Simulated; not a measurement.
## CuAu in the L11 ordering: electron–phonon coupling and resistivity

Question: is the lattice of CuAu in the L11 ordering stable, and if so, what are its coupling constant and resistivity?

Method: DFT PBEsol, scalar-relativistic, plane waves, PAW.

The structure was built from a prototype and need not be the compound's stable phase.

**1. Starting point**

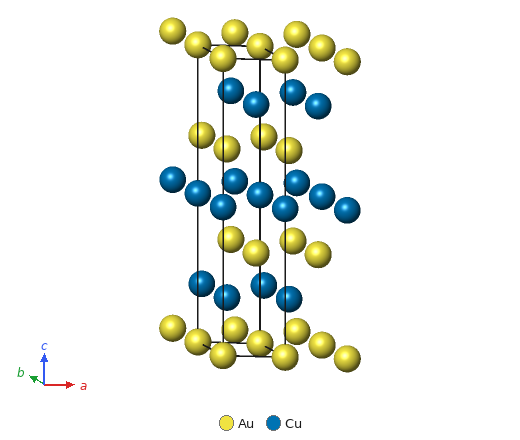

Start, viewed slightly off an axis; gold yellow, copper blue. 2×2×1 cells are drawn. This picture shows the conventional cell, with its axes. Some periodic images of atoms are drawn too.

**2. Relaxation**

Lattice constant and positions set the bands and the force constants, so the cell is relaxed first.

input.yaml reads:

```yaml
crystal:
  lattice:
    - [3.85931, 1.92965, 1.92965]
    - [1.92965, 3.85931, 1.92965]
    - [1.92965, 1.92965, 3.85931]
  atoms:
    - { symbol: Au, position: [0.0, 0.0, 0.0] }
    - { symbol: Cu, position: [0.5, 0.5, 0.5] }
kpoints:
  mp_grid: { grid: [12, 12, 12] }
hamiltonian:
  xc: pbesol
scf:
  occupations: { method: gaussian, width: 0.1 }
output:
  forces: true
  stress: true
  eigenvalues: true
  write_density: true
  write_potential: true
  elf: true
  volumetric_format: npy
relax:
  adjacent_minimum: "off"
  f_tol: 0.005
  max_steps: 80
  cell: { stress_tol: 0.05 }
```

The run is started by

```bash
> dft run input.yaml --threads 4 --pin off --max-ram 8192MiB --backend cpu --events-out ev --progress --plain --runs-dir out
```

Numbers of over 12 decimals in the logs are rounded to 6 here.

The log of the run:

```text
basis.fft_grid_basis auto: the FFT boxes are laid along the combinations [[1, -1, 0], [0, 1, 0], [0, -1, 1]] of the cell's own vectors, 2.729, 4.727 and 2.729 Å long. The dense box has 20×32×20 points. Along the cell's own vectors, as sized, it would have 32×32×32, 2.56 times as many. Of the 12 symmetry operations that the crystal satisfies within crystal.symmetry.tolerance (time reversal apart; of a slab, those that [...]
Engine: dft, x86_64-unknown-linux-gnu
Pseudopotentials: kind: paw
Pseudopotential: Au, paw, valence charge 19, recommended cutoff 420 eV (normal), Au.paw
Pseudopotential: Cu, paw, valence charge 19, recommended cutoff 420 eV (normal), Cu.paw
Functional definition: PBEsol
  exchange = pbesol_x
  correlation = pbesol_c
Crystal: 2 atoms, lattice volume = 28.741 Å³
Basis set: ecut = 420 eV, 555 PW (Γ), FFT grids on a1−a2, a2, −a2+a3, exchange–correlation on 40×64×40 points (8 copies of the dense FFT grid, shifted against one another)
Bands: 23, of which v1, the nominal top of the filled ones, is band 19 counted from 1 (18 counted from 0)
Symmetry: 12 space group operations
Space group: R-3m (ITA 166), of the structure as read, at distance tolerance 3.1e-5 Å
k-points: 189 of 1728
Non-local potential: Au, projectors of the file, l = 0: 3, l = 1: 2, l = 2: 2, l = 3: 1
Non-local potential: Cu, projectors of the file, l = 0: 3, l = 1: 2, l = 2: 3, l = 3: 1
PAW form: soft (Blöchl's): semilocal exchange-correlation on the pseudo side does not see the compensation charge
PAW frozen core: Au, regenerated for the run's functional, and the local potential with it (the file was generated under x = pbe(κ = 0.804, μ = 0.219515), c = pbe(β = 0.066725))
PAW frozen core: Cu, regenerated for the run's functional, and the local potential with it (the file was generated under x = pbe(κ = 0.804, μ = 0.219515), c = pbe(β = 0.066725))
PAW one-centre angular grid: Au, 590 points (default); XC on 64 Gauss nodes
PAW one-centre angular grid: Cu, 590 points (default); XC on 64 Gauss nodes
Initial density: superposition of atomic densities (neutral atoms: chi_scale 0, normalization atom), corrected by the library's trained network
Initial wavefunctions: pseudopotential atomic-orbital guess
Functional: x = pbesol(κ = 0.804, μ = 0.123457), c = pbesol(β = 0.046)
SCF iter   1: F=—  HF=-19595.777962 eV  |F-HF|=—  |Δ(HF+E_count)|=         —  Δρ=1.89e-2  dr2=6.15e-2  ethr=1.77e-3  ⟨swp⟩=5.0  Hψ=16375  notcnv=0
preconditioner: auto → Kerker (q_TF=auto, 2.858 Å⁻¹)  [metal: Δε(μ)=0.037 eV  Ē_g=10.848 eV  σ=0.100 eV  W_gap=0.20  n_scr=16 (ndim 8)  ℏωp=32.5 eV  f_vac=0.000  D(μ)=0.83/eV (n_scr^D=2)]
SCF iter   2: F=—  HF=-19595.768018 eV  |F-HF|=—  |Δ(HF+E_count)|=   9.94e-3  Δρ=3.05e-3  dr2=2.26e-3  ethr=1.62e-4  ⟨swp⟩=2.0  Hψ=7538  notcnv=0  defer=24
SCF iter   3: F=—  HF=-19595.767242 eV  |F-HF|=—  |Δ(HF+E_count)|=   7.76e-4  Δρ=2.44e-3  dr2=1.54e-3  ethr=5.96e-6  ⟨swp⟩=2.8  Hψ=7794  notcnv=0  defer=24
SCF iter   4: F=—  HF=-19595.766826 eV  |F-HF|=—  |Δ(HF+E_count)|=   4.16e-4  Δρ=3.39e-4  dr2=6.12e-5  ethr=4.06e-6  ⟨swp⟩=2.3  Hψ=5560  notcnv=0  defer=24
SCF iter   5: F=—  HF=-19595.766850 eV  |F-HF|=—  |Δ(HF+E_count)|=   2.46e-5  Δρ=1.06e-4  dr2=6.72e-6  ethr=1.61e-7  ⟨swp⟩=2.0  Hψ=5487  notcnv=0  defer=24
SCF iter   6: F=—  HF=-19595.766849 eV  |F-HF|=—  |Δ(HF+E_count)|=   1.43e-6  Δρ=4.36e-5  dr2=1.17e-6  ethr=1.77e-8  ⟨swp⟩=1.1  Hψ=4344  notcnv=0  defer=23
SCF iter   7: F=—  HF=-19595.766849 eV  |F-HF|=—  |Δ(HF+E_count)|=   1.98e-7  Δρ=1.28e-5  dr2=1.08e-7  ethr=3.08e-9  ⟨swp⟩=2.2  Hψ=6996  notcnv=0  defer=23
SCF iter   8: F=-19595.766849 eV  HF=-19595.766849 eV  |F-HF|=9.71e-10  |Δ(HF+E_count)|=   1.99e-8  Δρ=3.19e-6  dr2=2.27e-9  ethr=2.63e-10  ⟨swp⟩=7.3  Hψ=24470  notcnv=0
SCF 1 converged in 8 iterations: F = -19595.766849 eV  dr2 = 2.27e-9
  greatest PAW one-centre occupation: 1.001 electrons in one spin orbital (limit 2), on the Au atom at site 0 (counted from 0), in its partial waves of l = 0
relax step   1: F+E_penalty+E_count = -19595.76684865 eV  Δ(F+E_penalty+E_count) = +0.000e0 eV  max|allowed force component| = 6.732e-29 eV/Å  Δτ_max = 0.0000 Å  P = +2.458 GPa  Ω = 28.741 Å³  (8 SCF iters, dr2 threshold 1.00e-7 eV, accepted)
Crystal: 2 atoms, lattice volume = 29.304 Å³
Basis set: ecut = 420 eV, 561 PW (Γ), FFT grids on a1−a2, a2, −a2+a3, exchange–correlation on 40×64×40 points (8 copies of the dense FFT grid, shifted against one another)
Initial density: handed on by an earlier stage of this run
Initial wavefunctions: those handed on with the density
iter 1 solved again at ethr=3.47e-5 eV; its pass at ethr=3.10e-3 eV (dr2=1.32e-2 eV) is discarded
SCF iter   1: F=—  HF=-19595.816312 eV  |F-HF|=—  |Δ(HF+E_count)|=         —  Δρ=5.21e-3  dr2=1.26e-2  ethr=3.47e-5  ⟨swp⟩=2.0  Hψ=26076  notcnv=0
preconditioner: auto → Kerker (q_TF=auto, 2.849 Å⁻¹)  [metal: Δε(μ)=0.017 eV  Ē_g=10.745 eV  σ=0.100 eV  W_gap=0.10  n_scr=14 (ndim 8)  ℏωp=32.2 eV  f_vac=0.000  D(μ)=0.82/eV (n_scr^D=2)]
SCF iter   2: F=—  HF=-19595.814395 eV  |F-HF|=—  |Δ(HF+E_count)|=   1.92e-3  Δρ=3.15e-3  dr2=6.06e-3  ethr=3.31e-5  ⟨swp⟩=1.0  Hψ=4347  notcnv=0
SCF iter   3: F=—  HF=-19595.812793 eV  |F-HF|=—  |Δ(HF+E_count)|=   1.60e-3  Δρ=7.26e-4  dr2=3.62e-4  ethr=1.60e-5  ⟨swp⟩=1.9  Hψ=5254  notcnv=0
SCF iter   4: F=—  HF=-19595.812697 eV  |F-HF|=—  |Δ(HF+E_count)|=   9.61e-5  Δρ=5.26e-4  dr2=8.05e-5  ethr=9.51e-7  ⟨swp⟩=2.1  Hψ=6412  notcnv=0
SCF iter   5: F=—  HF=-19595.812690 eV  |F-HF|=—  |Δ(HF+E_count)|=   7.40e-6  Δρ=1.90e-4  dr2=5.99e-6  ethr=2.12e-7  ⟨swp⟩=2.0  Hψ=5519  notcnv=0
SCF iter   6: F=-19595.812689 eV  HF=-19595.812689 eV  |F-HF|=5.24e-8  |Δ(HF+E_count)|=   9.15e-7  Δρ=2.65e-5  dr2=1.43e-7  ethr=5.26e-10  ⟨swp⟩=8.3  Hψ=35083  notcnv=0
SCF 2 converged in 6 iterations: F = -19595.812689 eV  dr2 = 1.43e-7
relax step   2: F+E_penalty+E_count = -19595.81268889 eV  Δ(F+E_penalty+E_count) = -4.584e-2 eV  max|allowed force component| = 1.494e-28 eV/Å  Δτ_max = 0.0000 Å  P = -1.464 GPa  Ω = 29.304 Å³  energy of the carried Pulay correction = -2.761e-4 eV  (6 SCF iters, dr2 threshold 2.00e-7 eV, accepted)
Crystal: 2 atoms, lattice volume = 28.182 Å³
Basis set: ecut = 420 eV, 547 PW (Γ), FFT grids on a1−a2, a2, −a2+a3, exchange–correlation on 40×64×40 points (8 copies of the dense FFT grid, shifted against one another)
iter 1 solved again at ethr=3.37e-5 eV; its pass at ethr=3.10e-3 eV (dr2=1.28e-2 eV) is discarded
SCF iter   1: F=—  HF=-19595.819734 eV  |F-HF|=—  |Δ(HF+E_count)|=         —  Δρ=6.80e-3  dr2=1.26e-2  ethr=3.37e-5  ⟨swp⟩=2.2  Hψ=29172  notcnv=0
preconditioner: auto → Kerker (q_TF=auto, 2.868 Å⁻¹)  [metal: Δε(μ)=0.048 eV  Ē_g=11.024 eV  σ=0.100 eV  W_gap=0.26  n_scr=14 (ndim 8)  ℏωp=32.8 eV  f_vac=0.000  D(μ)=0.43/eV (n_scr^D=2)]
SCF iter   2: F=—  HF=-19595.817167 eV  |F-HF|=—  |Δ(HF+E_count)|=   2.57e-3  Δρ=3.77e-3  dr2=4.59e-3  ethr=3.31e-5  ⟨swp⟩=1.0  Hψ=4347  notcnv=0
SCF iter   3: F=—  HF=-19595.816036 eV  |F-HF|=—  |Δ(HF+E_count)|=   1.13e-3  Δρ=8.38e-4  dr2=1.70e-4  ethr=1.21e-5  ⟨swp⟩=2.2  Hψ=6130  notcnv=0
SCF iter   4: F=—  HF=-19595.816003 eV  |F-HF|=—  |Δ(HF+E_count)|=   3.33e-5  Δρ=6.22e-4  dr2=1.33e-4  ethr=4.47e-7  ⟨swp⟩=2.1  Hψ=7752  notcnv=0
SCF iter   5: F=—  HF=-19595.815978 eV  |F-HF|=—  |Δ(HF+E_count)|=   2.51e-5  Δρ=1.64e-4  dr2=1.34e-5  ethr=3.51e-7  ⟨swp⟩=2.0  Hψ=5270  notcnv=0
SCF iter   6: F=—  HF=-19595.815976 eV  |F-HF|=—  |Δ(HF+E_count)|=   1.99e-6  Δρ=9.45e-5  dr2=2.12e-6  ethr=3.52e-8  ⟨swp⟩=2.0  Hψ=6508  notcnv=0
SCF iter   7: F=-19595.815975 eV  HF=-19595.815975 eV  |F-HF|=8.02e-8  |Δ(HF+E_count)|=   8.11e-7  Δρ=1.83e-5  dr2=9.31e-8  ethr=5.26e-10  ⟨swp⟩=9.0  Hψ=37956  notcnv=0
SCF 3 converged in 7 iterations: F = -19595.815975 eV  dr2 = 9.31e-8
relax step   3: F+E_penalty+E_count = -19595.81597473 eV  Δ(F+E_penalty+E_count) = -3.286e-3 eV  max|allowed force component| = 1.262e-28 eV/Å  Δτ_max = 0.0000 Å  P = +5.489 GPa  Ω = 28.182 Å³  energy of the carried Pulay correction = +2.384e-4 eV  (7 SCF iters, dr2 threshold 2.00e-7 eV, accepted)
[...]
relax step   4: F+E_penalty+E_count = -19595.82974564 eV  Δ(F+E_penalty+E_count) = -1.377e-2 eV  max|allowed force component| = 4.207e-29 eV/Å  Δτ_max = 0.0000 Å  P = -0.020 GPa  Ω = 29.031 Å³  energy of the carried Pulay correction = -1.600e-4 eV  (7 SCF iters, dr2 threshold 2.00e-7 eV, accepted)
[...]
relax step   5: F+E_penalty+E_count = -19595.83022921 eV  Δ(F+E_penalty+E_count) = -4.836e-4 eV  max|allowed force component| = 3.871e-28 eV/Å  Δτ_max = 0.0000 Å  P = -0.057 GPa  Ω = 29.047 Å³  energy of the carried Pulay correction = -1.699e-4 eV  (6 SCF iters, dr2 threshold 2.00e-7 eV, accepted)
[...]
relax step   6: F+E_penalty+E_count = -19595.83025568 eV  Δ(F+E_penalty+E_count) = -2.647e-5 eV  max|allowed force component| = 3.787e-29 eV/Å  Δτ_max = 0.0000 Å  P = -0.007 GPa  Ω = 29.036 Å³  energy of the carried Pulay correction = -1.646e-4 eV  (6 SCF iters, dr2 threshold 3.60e-8 eV, accepted)
Initial wavefunctions: pseudopotential atomic-orbital guess (no wavefunctions were taken with the density)
iter 1 solved again at ethr=2.28e-8 eV; its pass at ethr=3.10e-3 eV (dr2=8.65e-6 eV) is discarded
SCF iter   1: F=—  HF=-19595.829979 eV  |F-HF|=—  |Δ(HF+E_count)|=         —  Δρ=1.10e-3  dr2=8.34e-6  ethr=2.28e-8  ⟨swp⟩=3.0  Hψ=28650  notcnv=0
SCF iter   2: F=—  HF=-19595.830230 eV  |F-HF|=—  |Δ(HF+E_count)|=   2.50e-4  Δρ=5.67e-4  dr2=3.36e-6  ethr=2.19e-8  ⟨swp⟩=1.0  Hψ=4348  notcnv=0
SCF iter   3: F=—  HF=-19595.830309 eV  |F-HF|=—  |Δ(HF+E_count)|=   7.95e-5  Δρ=6.30e-5  dr2=3.34e-7  ethr=8.84e-9  ⟨swp⟩=2.0  Hψ=5368  notcnv=0
SCF iter   4: F=—  HF=-19595.830310 eV  |F-HF|=—  |Δ(HF+E_count)|=   2.82e-7  Δρ=5.49e-6  dr2=5.84e-9  ethr=8.78e-10  ⟨swp⟩=2.0  Hψ=7945  notcnv=0
SCF iter   5: F=—  HF=-19595.830310 eV  |F-HF|=—  |Δ(HF+E_count)|=   9.45e-9  Δρ=5.91e-6  dr2=9.84e-10  ethr=1.54e-11  ⟨swp⟩=2.0  Hψ=7956  notcnv=0
SCF iter   6: F=—  HF=-19595.830310 eV  |F-HF|=—  |Δ(HF+E_count)|=   9.06e-9  Δρ=9.41e-7  dr2=1.96e-10  ethr=2.59e-12  ⟨swp⟩=2.0  Hψ=7493  notcnv=0
SCF iter   7: F=—  HF=-19595.830310 eV  |F-HF|=—  |Δ(HF+E_count)|=  4.00e-11  Δρ=2.01e-7  dr2=2.52e-11  ethr=1.00e-12  ⟨swp⟩=1.1  Hψ=4377  notcnv=0
SCF iter   8: F=-19595.830310 eV  HF=-19595.830310 eV  |F-HF|=7.28e-12  |Δ(HF+E_count)|=  3.64e-12  Δρ=6.78e-8  dr2=3.42e-12  ethr=1.00e-12  ⟨swp⟩=5.0  Hψ=17400  notcnv=0
SCF 7 converged in 8 iterations: F = -19595.830310 eV  dr2 = 3.42e-12
relax step   7: F+E_penalty+E_count = -19595.83030960 eV  Δ(F+E_penalty+E_count) = -5.392e-5 eV  max|allowed force component| = 1.262e-29 eV/Å  Δτ_max = 0.0000 Å  P = +0.003 GPa  Ω = 29.036 Å³  stress off target by 3.91e-3 GPa  SCF on the basis re-selected at this cell (its energy is not comparable with the rows above)  (8 SCF iters)
basis re-selected at this cell: Δ(F+E_penalty+E_count) = -5.392e-5 eV, ΔP = +0.010 GPa vs the last step (what re-selecting the basis moved, of the pressure what is left beyond the Pulay correction that the steps carried, after the strain that the cell walked since its last selection, with what the two solves' SCF thresholds leave and, on support functions, any second-order correction that the steps lacked; it is no m [...]
SCF converged after 8 iterations
Free energy (F): -19595.830310 eV
Harris-Foulkes:  -19595.830310 eV  (|F-HF|=7.28e-12)
Internal energy: -19595.827943 eV  (E = F + TS)
E sigma→0 (E₀):  -19595.829126 eV
Entropy (-TS):   -0.002367 eV (-1.184 meV/atom)
Fermi energy:    18.865193 eV
--- Per-component energies (eV) ---
  E_band       = -561.015931
  E_kinetic    = 905.044034
  E_local      = -5902.363970  (includes V_loc(G=0)·N_el)
  E_nonlocal   = 472.765726
  E_hartree    = 2586.546672
  E_xc         = -315.510191
  E_vxc        = -389.879731  (∫ρ·V_xc dr)
  E_paw        = -11195.535209  (= ΣΔE_a)
  E_vpaw       = -819.676951  (= ΣTr[D̂ρ^β])
  E_aug_tail   = 0.001579  (compensation charges beyond the density's cutoff)
  E_ewald      = -6147.292266
  E_core_change = 0.515681  (= ΣΔE_core)
  E_smearing   = -0.002367  (= −TS)
  E_closure    = -0.000000  (closes the sum)
  Σ components = -19595.830310   (vs F -19595.830310, Δ=0.00e0)
--- Forces (eV/Å), atoms counted from 1 ---
  atom   1  Au     0.00000000    -0.00000000    -0.00000000
  atom   2  Cu     0.00000000     0.00000000     0.00000000
  max |Σ_I F_I| component: 2.52e-29 eV/Å
--- Stress (GPa, compression-positive) ---
        0.003005      -0.000910      -0.000910
       -0.000910       0.003005      -0.000910
       -0.000910      -0.000910       0.003005
  P = ⅓ Tr σ = 0.0030 GPa (0.030 kbar)
--- Band table (eV; the first three rows and the last of 189) ---
  k-point 0: bands = [... 15 lower, 16.6549, 16.6549, 17.3453, 17.3453, 18.5884, 23.7964, 33.4207, 35.3500]
  k-point 1: bands = [... 15 lower, 16.6107, 16.6814, 16.8504, 17.3031, 19.3669, 23.8865, 33.3566, 34.1980]
  k-point 2: bands = [... 15 lower, 16.3358, 16.5486, 16.7579, 17.1900, 20.5875, 24.2620, 30.8231, 34.1515]
  k-point 188: bands = [... 15 lower, 15.9952, 16.2796, 16.2796, 16.6808, 16.6808, 31.4536, 33.8418, 33.9367]
--- Relaxed structure (6 steps of the walk, 6 accepted, 1 SCFs on fresh bases) ---
  F+E_penalty+E_count = -19595.83030960 eV   max|allowed force component| = 1.262e-29 eV/Å   (the final SCF, on the basis selected at the relaxed cell)
  cell:  # Å, volume = 29.0362 Å³
    - [3.751290, 1.750305, 1.750305]
    - [1.750305, 3.751290, 1.750305]
    - [1.750305, 1.750305, 3.751290]
  atoms:
    - { symbol: Au, position: [0, 0, 0] }
    - { symbol: Cu, position: [0.500000, 0.500000, 0.500000] }
```

Run time: 11 s. Hardware: 4 threads of Intel Xeon Platinum 8488C (Sapphire Rapids), shared host; peak memory 0.51 GiB; 40 s of CPU time.

Relaxation path:

| step | energy less that of the first step (eV) | largest force component (eV/Å) | pressure (GPa) | volume (Å³) |
| --- | --- | --- | --- | --- |
| 1 | 0.0000 | 0.0000 | 2.46 | 28.74 |
| 2 | -0.0458 | 0.0000 | -1.46 | 29.30 |
| 3 | -0.0491 | 0.0000 | 5.49 | 28.18 |
| 4 | -0.0629 | 0.0000 | -0.02 | 29.03 |
| 5 | -0.0634 | 0.0000 | -0.06 | 29.05 |
| 6 | -0.0634 | 0.0000 | -0.01 | 29.04 |
| 7* | -0.0635 | 0.0000 | 0.00 | 29.04 |

Relaxation steps marked * repeat the geometry before them on a plane-wave basis chosen anew for their cell, so energy and pressure can jump there.

The run keeps the 12 symmetry operations that it works with, so distortions that break them were not tested.

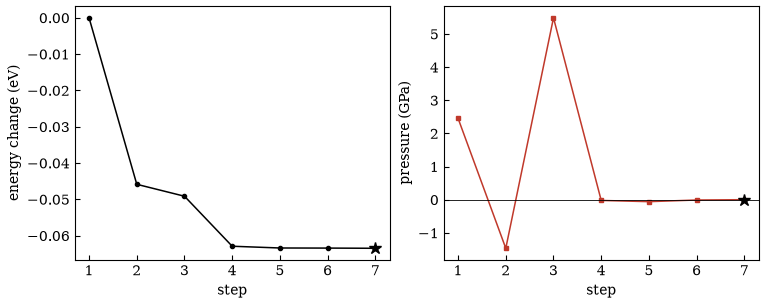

Energy and pressure along the relaxation. Stars mark steps on a basis chosen anew.

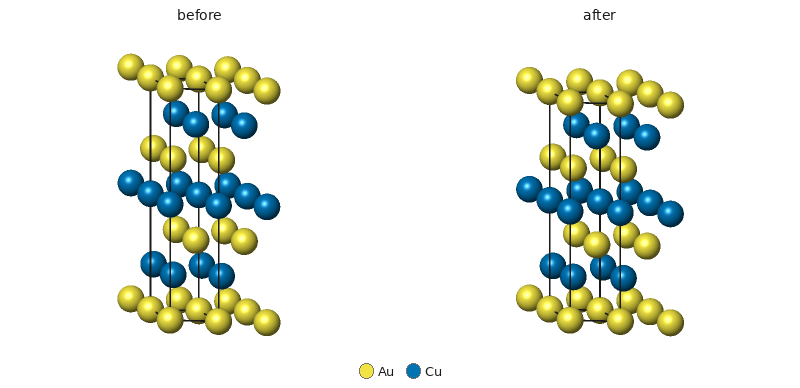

Before and after, at one scale.

| conventional cell, symmetrised | before | after | change |
| --- | --- | --- | --- |
| a (Å) | 2.729 | 2.830 | +3.7 % |
| b (Å) | 2.729 | 2.830 | +3.7 % |
| c (Å) | 13.369 | 12.561 | -6.0 % |
| volume (Å³/atom) | 14.37 | 14.52 | +1.0 % |

The relaxed structure:

```xyz
2
Lattice="3.7513 1.7503 1.7503 1.7503 3.7513 1.7503 1.7503 1.7503 3.7513" Properties=species:S:1:pos:R:3 pbc="T T T"
Au    0.0000    0.0000    0.0000
Cu    3.6260    3.6260    3.6260
```

Numbers from this step:

- pressure: 0.003005 GPa
- volume per atom: 14.52 Å³
- metallic on mesh: yes
- gap on the k-mesh: 0 eV

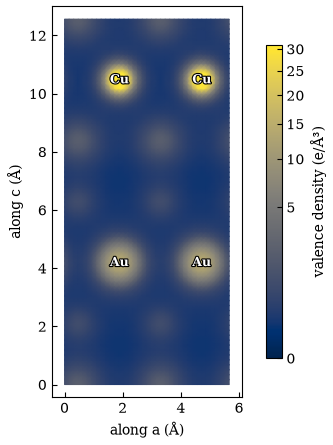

Valence density in the ac plane of the conventional cell at fractional y = 0.333, with atoms of Au and Cu within 0.2 Å of it. It is the smooth field of the valence electrons, not physical close to the nuclei. The colour scale is stretched toward low values.

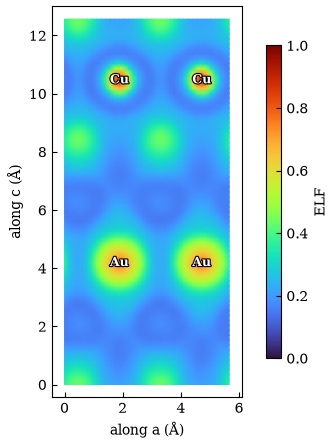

ELF in the ac plane of the conventional cell at fractional y = 0.333, with atoms of Au and Cu within 0.2 Å of it. It is the smooth field of the valence electrons, not physical close to the nuclei.

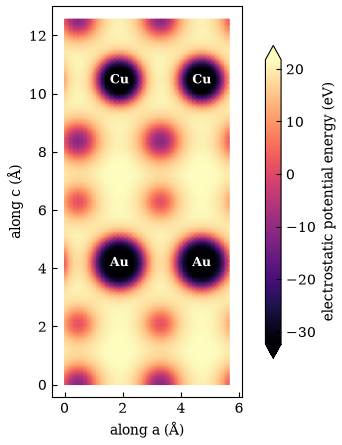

Electrostatic potential energy in the ac plane of the conventional cell at fractional y = 0.333, with atoms of Au and Cu within 0.2 Å of it. With pseudopotentials it is smooth inside the atoms' cores, unlike the true potential.

The largest force is now zero by symmetry and the largest stress component 0.0030 GPa.

**3. Tight relaxation**

No force is left; the cell is relaxed once more with another smearing and tight thresholds.

input.yaml reads:

```yaml
crystal:
  lattice:
    - [3.7512901025, 1.7503052473, 1.7503052473]
    - [1.7503052473, 3.7512901025, 1.7503052473]
    - [1.7503052473, 1.7503052473, 3.7512901025]
  atoms:
    - { symbol: Au, position: [0.0, 0.0, 0.0] }
    - { symbol: Cu, position: [0.5, 0.5, 0.5] }
kpoints:
  mp_grid: { grid: [12, 12, 12] }
hamiltonian:
  xc: pbesol
scf:
  occupations: { method: methfessel_paxton, width: 0.2 }
output:
  forces: true
  stress: true
  eigenvalues: true
relax:
  adjacent_minimum: "off"
  f_tol: 0.001
  max_steps: 60
  cell: { stress_tol: 0.01 }
```

The log of the run:

```text
[the first part of the log is left out]
  E_xc         = -315.509862
  E_vxc        = -389.879266  (∫ρ·V_xc dr)
  E_paw        = -11195.538830  (= ΣΔE_a)
  E_vpaw       = -819.683747  (= ΣTr[D̂ρ^β])
  E_aug_tail   = 0.001579  (compensation charges beyond the density's cutoff)
  E_ewald      = -6147.043615
  E_core_change = 0.515681  (= ΣΔE_core)
  E_smearing   = 0.000483  (= −TS)
  E_closure    = 0.000000  (closes the sum)
  Σ components = -19595.828825   (vs F -19595.828825, Δ=0.00e0)
[...]
--- Stress (GPa, compression-positive) ---
       -0.000107       0.000078       0.000078
        0.000078      -0.000107       0.000078
        0.000078       0.000078      -0.000107
  P = ⅓ Tr σ = -0.0001 GPa (-0.001 kbar)
--- Band table (eV; the first three rows and the last of 189) ---
[...]
--- Relaxed structure (4 steps of the walk, 3 accepted, 1 SCFs on fresh bases) ---
[...]
cell:  # Å, volume = 29.0384 Å³
    - [3.750628, 1.749157, 1.749157]
    - [1.749157, 3.750628, 1.749157]
    - [1.749157, 1.749157, 3.750628]
  atoms:
    - { symbol: Au, position: [0, 0, 0] }
    - { symbol: Cu, position: [0.500000, 0.500000, 0.5] }
```

Wall time 7 s (4 threads); peak memory 0.5 GiB.

Little changed from the start: no atom moved by 0.005 Å and no cell edge by 0.1 %.

This step gave:

- pressure: -1.07e-4 GPa

The largest force is now zero by symmetry and the largest stress component 1.1e-4 GPa, small enough for phonons.

(Continued in part 2 of 4.)

[Logs are printed without paths, hosts, clocks, repeated set-up lines and the standing remarks that a program may print on its own settings, such as how far it seeks lower states.]

[Hosts, paths, dates, database ids (printed as entryN), source tags and the programs' standing remarks are cut or masked in the printed files.]
